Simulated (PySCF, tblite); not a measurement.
# C5H10Se: a rotation path, then NMR shifts on frames

Aim: move C5H10Se (`C=CC[C@@H](C)[SeH]`) away from its starting geometry and see how NMR shifts follow the geometry.

Computed with tblite 0.8.0 and PySCF 2.14.0, with density-fitted response routines of our own, on a single molecule in the gas phase. Atoms are numbered from 0 throughout.

## (1) The starting structure

16 atoms, charge 0, multiplicity 1; geometry from: GFN2-xTB.

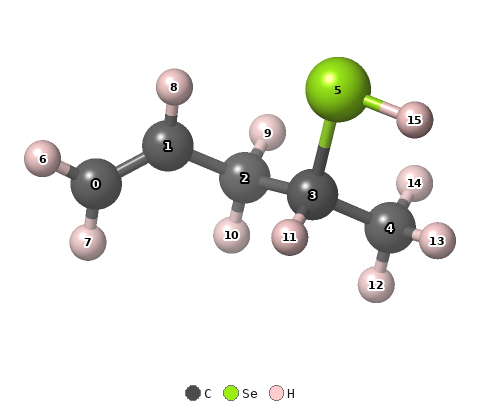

The starting geometry (carbon dark grey, selenium green, hydrogen pink), atoms numbered.

## (2) A band between two rotamers with GFN2-xTB

What the job is given:

```
{"job": {"kind": "neb", "xc": "GFN2-xTB", "basis": "xTB", "atoms": [1, 2, 3, 5], "turn": 120}, "charge": 0, "multiplicity": 1}
C      2.566728     0.455415    -0.939542
C      1.600407     0.665054    -0.067632
C      0.605091    -0.363443     0.364772
C     -0.820857     0.019097    -0.024118
C     -1.824757    -1.034127     0.406223
Se    -1.279305     1.782074     0.822235
H      3.255528     1.231482    -1.225246
H      2.715403    -0.508152    -1.399933
H      1.473362     1.644941     0.382804
H      0.653275    -0.480032     1.452733
H      0.841845    -1.327838    -0.092753
H     -0.876190     0.188961    -1.104125
H     -1.576806    -1.989178    -0.054804
H     -2.834432    -0.760082     0.103057
H     -1.807696    -1.158838     1.487630
H     -2.699195     1.643609     0.595385
```

With the program's defaults for keys left out, this is: GFN2-xTB climbing-image nudged elastic band, gas phase.

Command:

```bash
> OMP_NUM_THREADS=1 python probes_run.py task.json out
```

This one command runs all jobs of the session in turn.

Output:

```text
image   E - E0 / eV
  0      -0.0000
  1       0.0186
  2       0.0631
  3       0.1132
  4       0.1405
  5       0.1234
  6       0.0732
  7       0.0308
  8       0.0071
```

The final band, with the dihedral C1–C2–C3–Se5:

```tsv
image	dihedral (°)	energy (eV)	energy (kcal/mol)
0	-59	0.000	0.0
1	-45	0.019	0.4
2	-31	0.063	1.5
3	-16	0.113	2.6
4	0	0.141	3.2
5	16	0.123	2.8
6	32	0.073	1.7
7	49	0.031	0.7
8	59	0.007	0.2
```

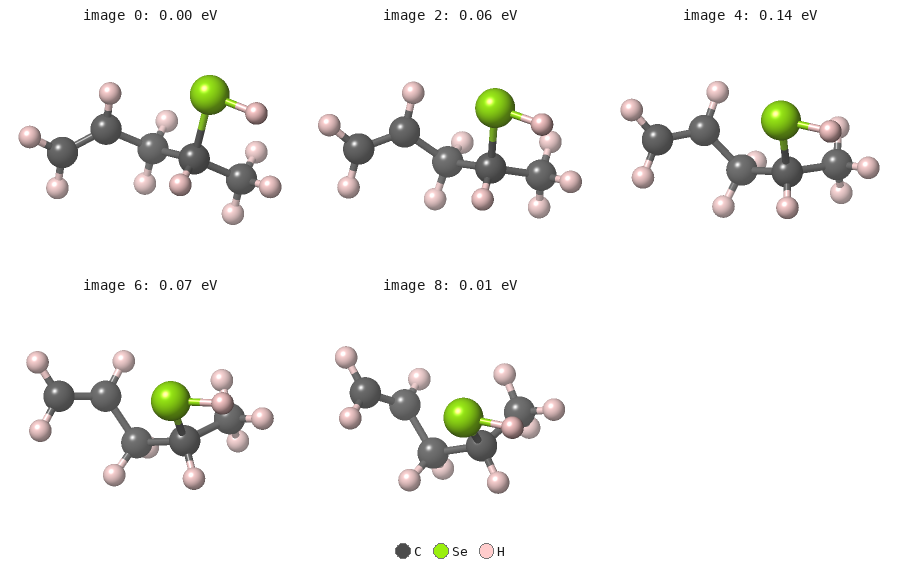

Images along the band.

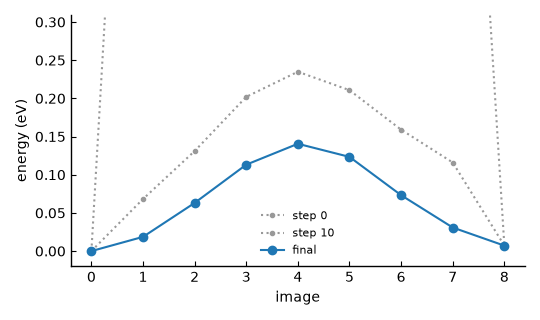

Energy along the band, early and final.

## (3) NMR shieldings: image 0, PBE0/pcSseg-1

What the job is given:

```
{"job": {"kind": "nmr", "xc": "PBE0", "basis": "pcSseg-1", "pop": false}, "charge": 0, "multiplicity": 1}
C      2.566700     0.455400    -0.939500
C      1.600400     0.665100    -0.067600
C      0.605100    -0.363400     0.364800
C     -0.820900     0.019100    -0.024100
C     -1.824800    -1.034100     0.406200
Se    -1.279300     1.782100     0.822200
H      3.255500     1.231500    -1.225200
H      2.715400    -0.508200    -1.399900
H      1.473400     1.644900     0.382800
H      0.653300    -0.480000     1.452700
H      0.841800    -1.327800    -0.092800
H     -0.876200     0.189000    -1.104100
H     -1.576800    -1.989200    -0.054800
H     -2.834400    -0.760100     0.103100
H     -1.807700    -1.158800     1.487600
H     -2.699200     1.643600     0.595400
```

Method: GIAO PBE0/pcSseg-1 NMR shielding, non-relativistic, gas phase.

Output:

```text
coarse grid: 57952 points
cycle   1  E = -2597.2221679299  dE = -5.125e-01  |g| = 7.312e-01  |ddm| = 3.540e+00
cycle   2  E = -2597.2300994799  dE = -7.932e-03  |g| = 4.837e-01  |ddm| = 6.331e-01
cycle   3  E = -2597.2646897386  dE = -3.459e-02  |g| = 1.050e-01  |ddm| = 3.958e-01
cycle   4  E = -2597.2671666275  dE = -2.477e-03  |g| = 3.003e-02  |ddm| = 1.282e-01
cycle   5  E = -2597.2674098187  dE = -2.432e-04  |g| = 9.907e-03  |ddm| = 3.927e-02
cycle   6  E = -2597.2674326213  dE = -2.280e-05  |g| = 1.322e-03  |ddm| = 8.379e-03
cycle   7  E = -2597.2674328485  dE = -2.272e-07  |g| = 9.908e-04  |ddm| = 2.214e-03
final grid: 122840 points
cycle   8  E = -2597.2673897807  dE =  4.326e-07  |g| = 1.678e-03  |ddm| = 2.891e-03
cycle   9  E = -2597.2673882343  dE =  1.546e-06  |g| = 2.965e-03  |ddm| = 3.690e-03
cycle  10  E = -2597.2673905079  dE = -2.274e-06  |g| = 1.050e-04  |ddm| = 2.350e-03
cycle  11  E = -2597.2673905104  dE = -2.561e-09  |g| = 1.489e-05  |ddm| = 9.644e-05
cycle  12  E = -2597.2673905105  dE = -6.321e-11  |g| = 4.524e-06  |ddm| = 2.022e-05
converged SCF energy = -2597.2673905105

GIAO shielding tensors (ppm)
atom      isotropic    diamagn.    paramagn.     s11        s22        s33       span
  0 C       65.676     252.900    -187.224    -45.339     85.341    157.026    202.364
  1 C       39.563     256.890    -217.327    -84.472     46.599    156.562    241.034
  2 C      138.963     247.769    -108.806    123.052    138.465    155.373     32.320
  3 C      138.816     247.004    -108.188    112.983    150.559    152.908     39.925
  4 C      155.536     246.589     -91.053    131.561    149.209    185.837     54.276
  5 Se    1677.311    2999.475   -1322.164   1240.818   1479.397   2311.719   1070.901
  6 H       26.420      28.527      -2.107     23.284     25.078     30.898      7.614
  7 H       26.334      31.213      -4.879     22.736     25.438     30.827      8.091
  8 H       25.473      31.338      -5.865     21.643     22.576     32.200     10.558
  9 H       29.406      31.149      -1.744     26.488     28.550     33.179      6.691
 10 H       29.465      32.820      -3.355     25.158     28.385     34.852      9.693
 11 H       28.321      32.270      -3.949     24.098     26.804     34.061      9.964
 12 H       30.247      29.919       0.328     25.181     27.363     38.197     13.016
 13 H       30.310      30.102       0.208     25.139     28.909     36.882     11.743
 14 H       30.105      29.977       0.129     26.768     28.520     35.029      8.261
 15 H       29.899      31.412      -1.513     21.062     26.706     41.930     20.868
```

It took 23 s on 1 thread of Intel Xeon Platinum 8488C, shared host; peak memory 0.81 GiB.

Shifts follow as δ = σ(reference) − σ, with reference shieldings (ppm) from runs at the same level and on the same kind of geometry: 1H TMS 31.72, 13C TMS 186.9, 77Se Me2Se 1758. The references are single molecules in the gas phase. Each atom is listed at this fixed geometry, with no averaging over motion; a spectrum would average atoms that exchange fast.

```tsv
atoms	environment	σ (ppm)	δ (ppm)
C1	alkene CH	39.6	147.4
C0	terminal =CH2 carbon	65.7	121.2
C3	sp3 CH bonded to Se	138.8	48.1
C2	allylic sp3 CH2	139.0	48.0
C4	methyl carbon	155.5	31.4
H8	hydrogen on an alkene CH	25.47	6.24
H7	hydrogen on a terminal =CH2 carbon	26.33	5.38
H6	hydrogen on a terminal =CH2 carbon	26.42	5.30
H11	hydrogen on an sp3 CH bonded to Se	28.32	3.40
H9	hydrogen on an allylic sp3 CH2	29.41	2.31
H10	hydrogen on an allylic sp3 CH2	29.46	2.25
H15	hydrogen on a selenium bonded to C	29.90	1.82
H14	hydrogen on a methyl carbon	30.11	1.61
H12	hydrogen on a methyl carbon	30.25	1.47
H13	hydrogen on a methyl carbon	30.31	1.41
Se5	selenium bonded to C, H	1677	81
```

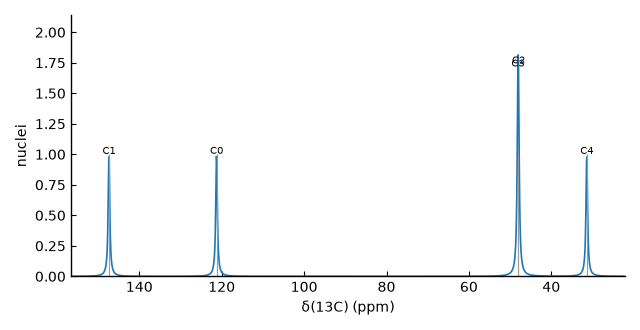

13C lines at the computed shifts, without couplings. Lines are broadened to a width of 0.46 ppm (Lorentzian).

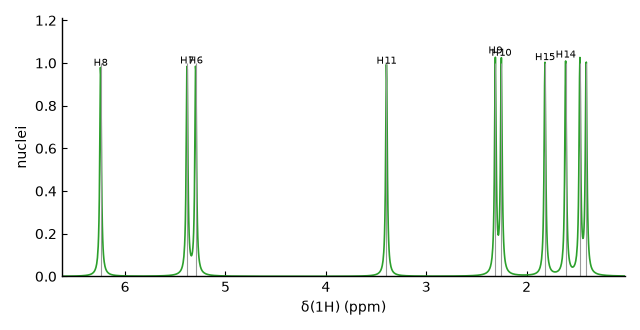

1H lines at the computed shifts, without couplings. Lines are broadened to a width of 0.02 ppm (Lorentzian).

## (4) Nuclear shieldings: image 2, PBE0/pcSseg-1

What the job is given:

```
{"job": {"kind": "nmr", "xc": "PBE0", "basis": "pcSseg-1", "pop": false}, "charge": 0, "multiplicity": 1}
C      2.562100     0.647100    -0.851100
C      1.591000     0.583800     0.038400
C      0.598700    -0.528100     0.170900
C     -0.843900    -0.096100    -0.112800
C     -1.846800    -0.967000     0.622900
Se    -1.135900     1.823700     0.409800
H      3.247800     1.476500    -0.880300
H      2.718500    -0.128800    -1.582600
H      1.474000     1.378900     0.769800
H      0.652300    -0.912400     1.194000
H      0.855400    -1.341800    -0.512400
H     -1.029100    -0.114200    -1.191500
H     -1.695800    -2.013900     0.364000
H     -2.868900    -0.692000     0.366300
H     -1.721300    -0.855700     1.699200
H     -2.565800     1.748900     0.202100
```

Method: GIAO PBE0/pcSseg-1 NMR shielding, non-relativistic, gas phase.

Output:

```text
coarse grid: 57952 points
cycle   1  E = -2597.2182139013  dE = -5.126e-01  |g| = 7.315e-01  |ddm| = 3.554e+00
cycle   2  E = -2597.2259351108  dE = -7.721e-03  |g| = 4.843e-01  |ddm| = 6.520e-01
cycle   3  E = -2597.2610036368  dE = -3.507e-02  |g| = 1.044e-01  |ddm| = 4.078e-01
cycle   4  E = -2597.2635097584  dE = -2.506e-03  |g| = 2.767e-02  |ddm| = 1.274e-01
cycle   5  E = -2597.2637122752  dE = -2.025e-04  |g| = 1.027e-02  |ddm| = 3.861e-02
cycle   6  E = -2597.2637373919  dE = -2.512e-05  |g| = 1.214e-03  |ddm| = 8.735e-03
cycle   7  E = -2597.2637375371  dE = -1.452e-07  |g| = 9.876e-04  |ddm| = 2.033e-03
final grid: 122840 points
cycle   8  E = -2597.2637089818  dE =  4.042e-07  |g| = 1.712e-03  |ddm| = 2.933e-03
cycle   9  E = -2597.2637073631  dE =  1.619e-06  |g| = 3.033e-03  |ddm| = 3.785e-03
cycle  10  E = -2597.2637097336  dE = -2.371e-06  |g| = 9.883e-05  |ddm| = 2.388e-03
cycle  11  E = -2597.2637097360  dE = -2.358e-09  |g| = 1.459e-05  |ddm| = 9.942e-05
cycle  12  E = -2597.2637097360  dE = -4.820e-11  |g| = 6.301e-06  |ddm| = 2.117e-05
converged SCF energy = -2597.2637097360

GIAO shielding tensors (ppm)
atom      isotropic    diamagn.    paramagn.     s11        s22        s33       span
  0 C       64.957     252.862    -187.905    -46.357     83.393    157.835    204.192
  1 C       39.562     257.040    -217.478    -83.580     46.854    155.412    238.991
  2 C      143.098     247.241    -104.143    125.537    142.995    160.762     35.225
  3 C      140.120     246.194    -106.074    106.435    152.274    161.651     55.215
  4 C      154.226     246.999     -92.773    135.679    143.458    183.542     47.863
  5 Se    1697.117    2999.238   -1302.121   1247.001   1549.926   2294.423   1047.422
  6 H       26.387      28.596      -2.209     23.142     25.103     30.915      7.773
  7 H       26.348      31.085      -4.736     22.602     25.563     30.881      8.279
  8 H       25.490      31.659      -6.169     21.564     22.990     31.915     10.351
  9 H       29.633      31.178      -1.545     25.695     29.346     33.857      8.162
 10 H       29.262      32.211      -2.949     25.478     27.484     34.824      9.346
 11 H       27.905      32.043      -4.138     23.035     26.607     34.073     11.039
 12 H       30.181      29.619       0.563     25.213     27.263     38.068     12.854
 13 H       30.322      30.105       0.218     25.233     28.776     36.959     11.726
 14 H       30.100      30.041       0.059     26.716     28.888     34.698      7.982
 15 H       30.076      31.504      -1.428     21.279     26.630     42.318     21.038
```

Wall time 23 s (1 thread of Intel Xeon Platinum 8488C, shared host); peak memory 0.89 GiB.

This run: δ C1 147.4, C0 122.0, C3 46.8, C2 43.8, H8 6.23, H7 5.37 ppm.

(Part 1 of 2 ends here.)
